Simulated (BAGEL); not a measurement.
# HF/6-31G(d) (density fitting with qzvpp-jkfit, spherical functions) run of [VO4]3− (SMILES [O]=[V-3](=[O])(=[O])=[O])

What is the energy change on altering one bond length of [VO4]3− at HF/6-31G* (density fitting with qzvpp-jkfit, spherical functions)? 

The results are computed with BAGEL 1.2.2.

4 further runs of the same task are left out: 3 that didn't finish, 1 set aside as unsound or not needed.

**1. Starting point**

[VO4]3− has 5 atoms, charge -3, and is taken as a singlet. SMILES: `[O]=[V-3](=[O])(=[O])=[O]`. The shape comes from GFN2-xTB, which is rough for such elements, and wasn't checked as a minimum.

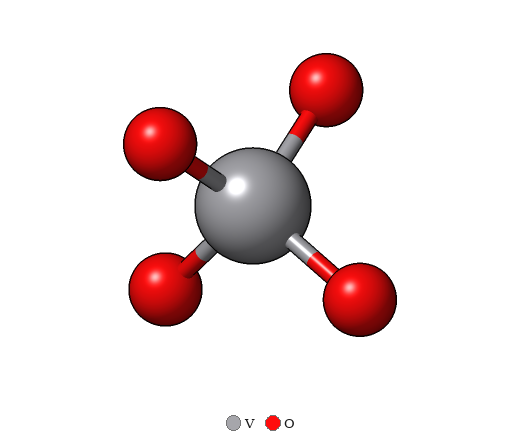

The structure, seen from a chosen angle (vanadium grey, oxygen red).

**2. A single-point energy at HF/6-31G(d) (density fitting with qzvpp-jkfit, spherical functions)**

The input, input.json:

```json
{ "bagel" : [

{
  "title" : "molecule",
  "basis" : "6-31gs.json",
  "df_basis" : "qzvpp-jkfit",
  "angstrom" : true,
  "geometry" : [
    { "atom" : "V", "xyz" : [      -0.000070,       0.000190,       0.000370 ] },
    { "atom" : "O", "xyz" : [       0.009320,      -0.018190,       1.656200 ] },
    { "atom" : "O", "xyz" : [       1.558300,       0.010580,      -0.562920 ] },
    { "atom" : "O", "xyz" : [      -0.787340,       1.356710,      -0.532760 ] },
    { "atom" : "O", "xyz" : [      -0.780210,      -1.349280,      -0.560890 ] }
  ]
},

{ "title" : "hf", "charge" : -3 },

{ "title" : "print", "file" : "orbitals.molden", "orbitals" : true }

]}
```

The basis set 6-31G* is read from a file made from the Basis Set Exchange's data (not shown).

Launch:

```sh
$ BAGEL_NUM_THREADS=1 BAGEL input.json > input.out
```

Log:

```text
* using 1 threads per process

  ===============================================================
  ===============================================================

  *** Geometry ***

  { "atom" : "V", "xyz" : [     -0.000132,      0.000359,      0.000699 ] },
  { "atom" : "O", "xyz" : [      0.017612,     -0.034374,      3.129764 ] },
  { "atom" : "O", "xyz" : [      2.944760,      0.019993,     -1.063765 ] },
  { "atom" : "O", "xyz" : [     -1.487857,      2.563810,     -1.006770 ] },
  { "atom" : "O", "xyz" : [     -1.474383,     -2.549770,     -1.059928 ] },

  Number of auxiliary basis functions:      572

  Since a DF basis is specified, we compute 2- and 3-index integrals:
    o Being stored without compression. Storage requirement is 0.037 GB

  Number of basis functions:       90
  Number of electrons      :       55

    * METHOD: MOLECULE                             0.32

  *** RHF ***

  === Nuclear Repulsion ===
   310.2246823942

      * DIIS with orbital gradients will be used.

  === RHF iteration (6-31gs.json) ===
      0      -1240.59767071          0.04039351           0.10
      1      -1238.82730312          0.08942010           0.09
      2      -1241.63491646          0.00871330           0.09
      3      -1241.69140746          0.00207801           0.09
      4      -1241.69396808          0.00032599           0.09
      5      -1241.69419933          0.00014415           0.10
      6      -1241.69426283          0.00005978           0.09
      7      -1241.69427374          0.00001583           0.09
      8      -1241.69427412          0.00000637           0.09
      9      -1241.69427415          0.00000218           0.10
     10      -1241.69427416          0.00000065           0.09
     11      -1241.69427416          0.00000019           0.09
     12      -1241.69427416          0.00000010           0.09
     13      -1241.69427416          0.00000005           0.10
     14      -1241.69427416          0.00000003           0.10
     15      -1241.69427416          0.00000001           0.09
     16      -1241.69427416          0.00000001           0.09
    * SCF iteration converged.

    * Permanent dipole moment:
           (    0.001657,    -0.001119,    -0.004165) a.u.

    * METHOD: HF                                   1.81

    * METHOD: PRINT                                0.01

  ===============================================================
```

It took 2.3 s on 1 thread of Arm Neoverse V2, shared host; peak memory 0.15 GiB.

**3. The distorted shape at the same level**

The input, hf.json:

```json
{ "bagel" : [

{
  "title" : "molecule",
  "basis" : "6-31gs.json",
  "df_basis" : "qzvpp-jkfit",
  "angstrom" : true,
  "geometry" : [
    { "atom" : "V", "xyz" : [       0.390014,       0.674949,       0.281010 ] },
    { "atom" : "O", "xyz" : [       0.399404,       0.656569,       1.936840 ] },
    { "atom" : "O", "xyz" : [       1.948384,       0.685339,      -0.282280 ] },
    { "atom" : "O", "xyz" : [      -0.397256,       2.031469,      -0.252120 ] },
    { "atom" : "O", "xyz" : [      -0.780210,      -1.349280,      -0.560890 ] }
  ]
},

{
  "title" : "hf",
  "charge" : -3
},

{
  "title" : "print",
  "file" : "orbitals.molden",
  "orbitals" : true
}

]}
```

The basis set 6-31G* is read from a file made from the Basis Set Exchange's data (not shown).

Launch:

```sh
$ BAGEL_NUM_THREADS=1 BAGEL hf.json > hf.out
```

Log:

```text
* using 1 threads per process

  ===============================================================
  ===============================================================

  *** Geometry ***

  { "atom" : "V", "xyz" : [      0.737020,      1.275469,      0.531032 ] },
  { "atom" : "O", "xyz" : [      0.754764,      1.240736,      3.660097 ] },
  { "atom" : "O", "xyz" : [      3.681912,      1.295103,     -0.533432 ] },
  { "atom" : "O", "xyz" : [     -0.750705,      3.838920,     -0.476438 ] },
  { "atom" : "O", "xyz" : [     -1.474383,     -2.549770,     -1.059928 ] },

  Number of auxiliary basis functions:      572

  Since a DF basis is specified, we compute 2- and 3-index integrals:
    o Being stored without compression. Storage requirement is 0.037 GB

  Number of basis functions:       90
  Number of electrons      :       55

    * METHOD: MOLECULE                             0.38

  *** RHF ***

  === Nuclear Repulsion ===
   282.8245509631

      * DIIS with orbital gradients will be used.

  === RHF iteration (6-31gs.json) ===
      0      -1240.17234866          0.04429377           0.13
      1      -1224.70524067          0.14896290           0.13
      2      -1241.29987611          0.01908644           0.13
      3      -1241.56968512          0.00578469           0.13
      4      -1241.59099998          0.00291697           0.13
      5      -1241.59752677          0.00067947           0.13
      6      -1241.59859688          0.00030785           0.13
      7      -1241.59880572          0.00030340           0.13
      8      -1241.59910148          0.00012140           0.13
      9      -1241.59923083          0.00005680           0.13
     10      -1241.59925570          0.00003171           0.13
     11      -1241.59926139          0.00001553           0.13
     12      -1241.59926208          0.00000938           0.14
     13      -1241.59926227          0.00000496           0.13
     14      -1241.59926231          0.00000348           0.13
     15      -1241.59926233          0.00000195           0.12
     16      -1241.59926234          0.00000122           0.12
     17      -1241.59926234          0.00000060           0.12
     18      -1241.59926234          0.00000045           0.12
     19      -1241.59926234          0.00000025           0.12
     20      -1241.59926235          0.00000022           0.12
     21      -1241.59926235          0.00000013           0.12
     22      -1241.59926235          0.00000009           0.12
     23      -1241.59926235          0.00000005           0.12
     24      -1241.59926235          0.00000003           0.12
     25      -1241.59926235          0.00000002           0.11
     26      -1241.59926235          0.00000001           0.12
     27      -1241.59926235          0.00000001           0.12
    * SCF iteration converged.

    * Permanent dipole moment:
           (   -1.029736,    -1.784061,    -0.745484) a.u.

    * METHOD: HF                                   3.77

    * METHOD: PRINT                                0.01

  ===============================================================
```

Run time: 4.5 s. Hardware: 1 thread of Arm Neoverse V2, shared host; peak memory 0.15 GiB.

**4. Outcome**

Level: HF/6-31G* (density fitting with qzvpp-jkfit, spherical functions).

| quantity | value |
| --- | --- |
| first shape: total energy | -1241.69427 Eh |
| first shape: HOMO energy | 6.70 eV |
| first shape: LUMO energy | 14.73 eV |
| first shape: HOMO–LUMO gap (to an unbound level, set by the basis) | 8.03 eV |
| distorted shape: total energy | -1241.59926 Eh |
| distorted shape: HOMO energy | 7.82 eV |
| distorted shape: LUMO energy | 14.39 eV |
| distorted shape: HOMO–LUMO gap (to an unbound level, set by the basis) | 6.57 eV |
| energy change with the V1–O5 bond stretched from 1.657 to 2.485 Å | 2.585 eV |

In words: With the V1–O5 bond stretched from 1.657 to 2.485 Å the energy rises by 2.59 eV (60 kcal/mol). The first shape isn't relaxed at this level, so the change isn't measured from a minimum. The HOMO (first shape) lies at positive energy, 6.70 eV: the electron is unbound at this level or held by a compact basis; values depend on the basis. The HOMO (distorted shape) lies at positive energy, 7.82 eV: the electron is unbound at this level or held by a compact basis; values depend on the basis.
